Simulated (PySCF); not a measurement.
## OF2: geometry relaxation

OF2 (oxygen difluoride), SMILES FOF, computed with BP86/def2-SVP, RKS (PySCF 2.14.0).

The geometry comes from this level: PBE0-D4/def2-TZVP symmetrised. Figures and captions count atoms from 1; the log counts them from 0 in places.

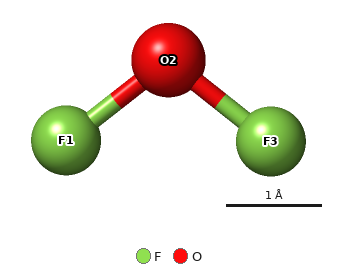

Figure 1. The input geometry (ball-and-stick view, seen on its broad side; atoms are numbered from 1 in the order of the input).

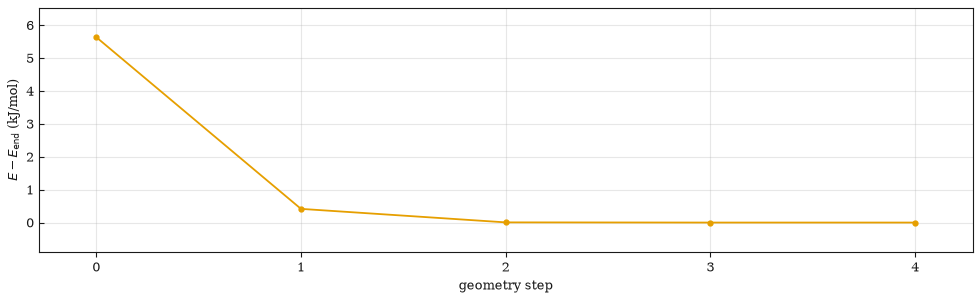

Figure 2. Progress of the relaxation, step by step (steps are counted from 0).

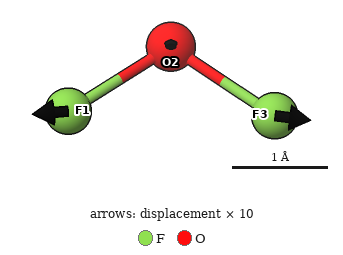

Figure 3. The starting structure with the displacements as black arrows, magnified 10 times (ball-and-stick view, seen at a tilt). The two geometries are laid on each other by the best rigid fit. The largest moves after the best rigid fit, 0.039 Å, are those of F1 and F3. Largest moves by element: F 0.039 Å, O 0.010 Å. Among the contacts that change: F1–O2 1.381 → 1.421 Å. Over 4 geometry steps the energy falls by 5.64 kJ/mol. The largest force component goes from 1.5 to 0.00028 eV/Å. (Atoms are counted from 1 in the order of the input.)

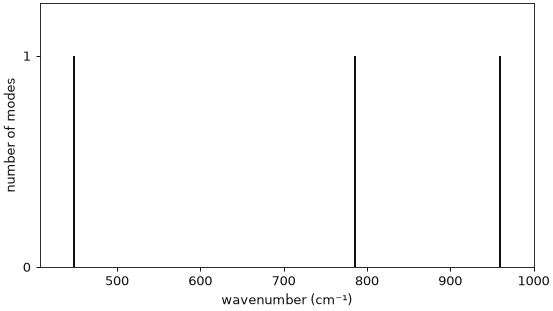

Figure 4. Harmonic vibrational wavenumbers from the force constants; neighbouring modes closer than 3 cm⁻¹ are counted in one stick. 3 modes from 448 to 960 cm⁻¹, none imaginary.

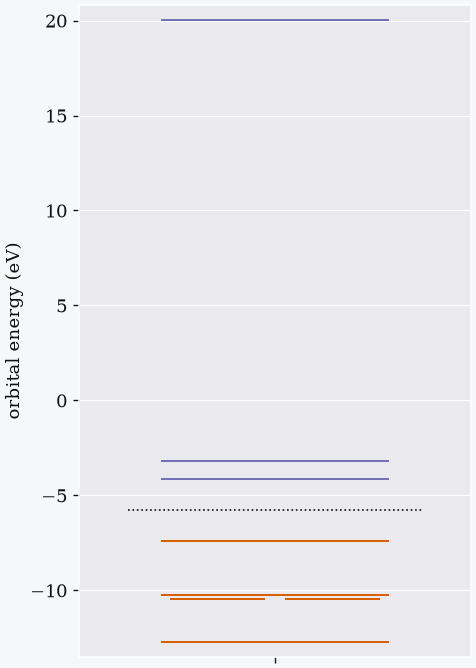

Figure 5. Orbital energies near the frontier; the dotted line parts filled from empty levels, and levels within 0.02 eV of each other stand side by side. Highest filled −7.43 eV, lowest empty −4.14 eV, 3.29 eV apart.

The input that produced these results follows, with the program's output.

Input file (input.py):
```python
# oxygen difluoride
import numpy
from pyscf import gto, dft, symm
from pyscf.hessian import thermo
from pyscf.geomopt.geometric_solver import kernel as optimise

mol = gto.M(
    atom='F 0.953324 -0.308621 0.491720; O 0.000537 0.595234 0.065479; F -0.953776 -0.192652 -0.546863',
    basis='def2-svp',
    verbose=3,
    spin=0,
    max_memory=1860,
)

calc0 = dft.RKS(mol, xc='bp86')
calc0.grids.level = 4
calc0.conv_tol = 1e-10
converged, mol_eq = optimise(calc0, maxsteps=80)
print('converged:', converged)
print(mol_eq.tostring())

calc0.reset(mol_eq)
mol = mol_eq
calc0.kernel()
e_final = calc0.e_tot
print('Final energy', e_final)
hess = calc0.Hessian().kernel()
modes = thermo.harmonic_analysis(mol, hess)
print('frequencies (1/cm)', numpy.round(modes['freq_wavenumber'], 1))
symm.geom.TOLERANCE = 1e-3  # for the symmetry number
th = thermo.thermo(calc0, modes['freq_au'], 298.15, 101325)
thermo.dump_thermo(mol, th)
```

Launched with:
```bash
OMP_NUM_THREADS=1 python input.py
```

What the program printed:
```
#|     Arguments passed to driver run_optimizer():      |#
customengine              <pyscf.geomopt.geometric_solver.PySCFEngine object>
maxiter                   80
----------------------------------------------------------
Custom engine selected.
Bonds will be generated from interatomic distances less than 1.20 times sum of covalent radii
9 internal coordinates being used (instead of 9 Cartesians)
Internal coordinate system (atoms numbered from 1):
Distance 1-2
Distance 2-3
Angle 1-2-3
Translation-X 1-3
Translation-Y 1-3
Translation-Z 1-3
Rotation-A 1-3
Rotation-B 1-3
Rotation-C 1-3
<class 'geometric.internal.Distance'> : 2
<class 'geometric.internal.Angle'> : 1
<class 'geometric.internal.TranslationX'> : 1
<class 'geometric.internal.TranslationY'> : 1
<class 'geometric.internal.TranslationZ'> : 1
<class 'geometric.internal.RotationA'> : 1
<class 'geometric.internal.RotationB'> : 1
<class 'geometric.internal.RotationC'> : 1
> ===== Optimization Info: ====
> Job type: Energy minimization
> Maximum number of optimization cycles: 80
> Initial / maximum trust radius (Angstrom): 0.100 / 0.300
> Convergence Criteria:
> Will converge when all 5 criteria are reached:
>  |Delta-E| < 1.00e-06
>  RMS-Grad  < 3.00e-04
>  Max-Grad  < 4.50e-04
>  RMS-Disp  < 1.20e-03
>  Max-Disp  < 1.80e-03
> === End Optimization Info ===

Geometry optimization cycle 1
Cartesian coordinates (Angstrom)
 Atom        New coordinates             dX        dY        dZ
   F   0.953324  -0.308621   0.491720    0.000000  0.000000  0.000000
   O   0.000537   0.595234   0.065479    0.000000  0.000000  0.000000
   F  -0.953776  -0.192652  -0.546863    0.000000  0.000000  0.000000

WARN: Mole.unit (angstrom) is changed to Bohr

converged SCF energy = -274.453487868024
--------------- RKS_Scanner gradients ---------------
         x                y                z
0 F    -0.0214550210     0.0159484272    -0.0100748991
1 O    -0.0000245353    -0.0292795564    -0.0032222403
2 F     0.0214868632     0.0133361339     0.0133066682
----------------------------------------------
cycle 1: E = -274.453487868  dE = -274.453  norm(grad) = 0.0500045
Step    0 : Gradient = 2.887e-02/2.946e-02 (rms/max) Energy = -274.4534878680
Hessian Eigenvalues: 5.00000e-02 5.00000e-02 5.00000e-02 ... 2.50000e-01 4.89674e-01 4.89676e-01

Geometry optimization cycle 2
Cartesian coordinates (Angstrom)
 Atom        New coordinates             dX        dY        dZ
   F   0.988157  -0.310341   0.510616    0.034833 -0.001720  0.018896
   O   0.000471   0.594186   0.065297   -0.000066 -0.001048 -0.000182
   F  -0.988775  -0.190043  -0.565880   -0.034999  0.002609 -0.019017
converged SCF energy = -274.455475760912
--------------- RKS_Scanner gradients ---------------
         x                y                z
0 F    -0.0029753107     0.0053329930    -0.0010527183
1 O    -0.0000093390    -0.0102936463    -0.0011347982
2 F     0.0029894142     0.0049648830     0.0021941997
----------------------------------------------
cycle 2: E = -274.455475761  dE = -0.00198789  norm(grad) = 0.0135665
Step    1 : Displace = 3.249e-02/3.979e-02 (rms/max) Trust = 1.000e-01 (=) Grad = 7.833e-03/1.036e-02 (rms/max) E (change) = -274.4554757609 (-1.988e-03) Quality = 1.099
Hessian Eigenvalues: 4.99999e-02 5.00000e-02 5.00000e-02 ... 2.71823e-01 3.91498e-01 4.89675e-01

Geometry optimization cycle 3
Cartesian coordinates (Angstrom)
 Atom        New coordinates             dX        dY        dZ
   F   0.986054  -0.316589   0.508702   -0.002102 -0.006248 -0.001914
   O   0.000468   0.606511   0.066620   -0.000003  0.012324  0.001323
   F  -0.986860  -0.196286  -0.565555    0.001915 -0.006243  0.000325
converged SCF energy = -274.455632197368
--------------- RKS_Scanner gradients ---------------
         x                y                z
0 F    -0.0003087192    -0.0002499001    -0.0001935122
1 O     0.0000008501     0.0005450646     0.0000582365
2 F     0.0003146055    -0.0002906581     0.0001431417
----------------------------------------------
cycle 3: E = -274.455632197  dE = -0.000156436  norm(grad) = 0.000836445
Step    2 : Displace = 9.008e-03/1.246e-02 (rms/max) Trust = 1.414e-01 (+) Grad = 4.829e-04/5.482e-04 (rms/max) E (change) = -274.4556321974 (-1.564e-04) Quality = 0.927
Hessian Eigenvalues: 4.99985e-02 5.00000e-02 5.00000e-02 ... 3.04749e-01 3.72582e-01 4.89675e-01

Geometry optimization cycle 4
Cartesian coordinates (Angstrom)
 Atom        New coordinates             dX        dY        dZ
   F   0.987357  -0.316148   0.509391    0.001303  0.000441  0.000689
   O   0.000429   0.605171   0.066432   -0.000039 -0.001340 -0.000188
   F  -0.988327  -0.195524  -0.566293   -0.001467  0.000762 -0.000738
converged SCF energy = -274.455634293379
--------------- RKS_Scanner gradients ---------------
         x                y                z
0 F    -0.0000279802     0.0000077696    -0.0000106920
1 O     0.0000008721    -0.0000034799    -0.0000018433
2 F     0.0000335211     0.0000001955     0.0000201851
----------------------------------------------
cycle 4: E = -274.455634293  dE = -2.09601e-06  norm(grad) = 5.00498e-05
Step    3 : Displace = 1.573e-03/1.693e-03 (rms/max) Trust = 2.000e-01 (+) Grad = 2.890e-05/3.913e-05 (rms/max) E (change) = -274.4556342934 (-2.096e-06) Quality = 1.019
Hessian Eigenvalues: 4.99026e-02 5.00000e-02 5.00000e-02 ... 3.04808e-01 3.56211e-01 4.89675e-01

Geometry optimization cycle 5
Cartesian coordinates (Angstrom)
 Atom        New coordinates             dX        dY        dZ
   F   0.987369  -0.316271   0.509303    0.000013 -0.000123 -0.000089
   O   0.000394   0.605075   0.066380   -0.000036 -0.000096 -0.000052
   F  -0.988518  -0.195454  -0.566408   -0.000191  0.000069 -0.000115
converged SCF energy = -274.455634298778
--------------- RKS_Scanner gradients ---------------
         x                y                z
0 F     0.0000021371     0.0000039353     0.0000054843
1 O    -0.0000001122    -0.0000001136    -0.0000020181
2 F     0.0000043988     0.0000006407     0.0000041901
----------------------------------------------
cycle 5: E = -274.455634299  dE = -5.3987e-09  norm(grad) = 9.568e-06
Step    4 : Displace = 8.732e-05/1.031e-04 (rms/max) Trust = 2.828e-01 (+) Grad = 5.524e-06/7.080e-06 (rms/max) E (change) = -274.4556342988 (-5.399e-09) Quality = 0.660
Hessian Eigenvalues: 4.99026e-02 5.00000e-02 5.00000e-02 ... 3.04808e-01 3.56211e-01 4.89675e-01
Converged! =D

converged: True
F           0.98736946       -0.31627080        0.50930261
O           0.00039352        0.60507502        0.06637959
F          -0.98851768       -0.19545439       -0.56640770
converged SCF energy = -274.455634298829
Final energy -274.45563429882907
frequencies (1/cm) [447.9 785.3 959.8]
temperature 298.1500 [K]
pressure 101325.00 [Pa]
Rotational constants [GHz] 59.83356 10.48139 8.91900
Symmetry number 2
Zero-point energy (ZPE) 0.00500 [Eh]   13117.802 [J/mol]
                           tot       elec      trans        rot        vib
Entropy [J/mol/K]       247.753      0.000    158.494     84.525      4.734
Cv [J/mol/K]             35.253      0.000     12.472     12.472     10.309
Cp [J/mol/K]             43.567      0.000     20.786     12.472     10.309
Internal energy [J/mol]                      3718.434   3718.434  14145.180
Internal energy [Eh]   -274.44741  -274.45563
Enthalpy [J/mol]                             6197.391   3718.434  14145.180
Enthalpy [Eh]          -274.44647
Gibbs free energy [J/mol]                  -41057.663 -21482.646  12733.647
Gibbs free energy [Eh] -274.47460
```

Trajectory as extended XYZ (Å, eV, eV/Å), 5 frames, from step=0 to step=4:
```
3
Properties=species:S:1:pos:R:3:forces:R:3 step=0 energy=-7468.25986
F     0.9533   -0.3086    0.4917    1.1033  -0.8201   0.5181
O     0.0005    0.5952    0.0655    0.0013   1.5056   0.1657
F    -0.9538   -0.1927   -0.5469   -1.1049  -0.6858  -0.6843
3
Properties=species:S:1:pos:R:3:forces:R:3 step=1 energy=-7468.31396
F     0.9882   -0.3103    0.5106    0.1530  -0.2742   0.0541
O     0.0005    0.5942    0.0653    0.0005   0.5293   0.0584
F    -0.9888   -0.1900   -0.5659   -0.1537  -0.2553  -0.1128
3
Properties=species:S:1:pos:R:3:forces:R:3 step=2 energy=-7468.31822
F     0.9861   -0.3166    0.5087    0.0159   0.0129   0.0100
O     0.0005    0.6065    0.0666    0.0000  -0.0280  -0.0030
F    -0.9869   -0.1963   -0.5656   -0.0162   0.0149  -0.0074
3
Properties=species:S:1:pos:R:3:forces:R:3 step=3 energy=-7468.31827
F     0.9874   -0.3161    0.5094    0.0014  -0.0004   0.0006
O     0.0004    0.6052    0.0664    0.0000   0.0002   0.0001
F    -0.9883   -0.1955   -0.5663   -0.0017   0.0000  -0.0010
3
Properties=species:S:1:pos:R:3:forces:R:3 step=4 energy=-7468.31827
F     0.9874   -0.3163    0.5093   -0.0001  -0.0002  -0.0003
O     0.0004    0.6051    0.0664    0.0000   0.0000   0.0001
F    -0.9885   -0.1955   -0.5664   -0.0002   0.0000  -0.0002
```

Summary:

- outcome: converged
- total energy: −274.455634 hartree
- basis functions: 42
- HOMO: −7.43 eV
- LUMO: −4.14 eV
- zero-point energy: 0.004996 hartree
- dipole moment: 0.21 D
- wavenumbers, lowest and highest: 448 and 960 cm⁻¹
- hardware: 1 thread of Arm Neoverse V1, 24 GiB of memory available, shared host
- wall time: 27 s
- peak memory: 0.64 GiB
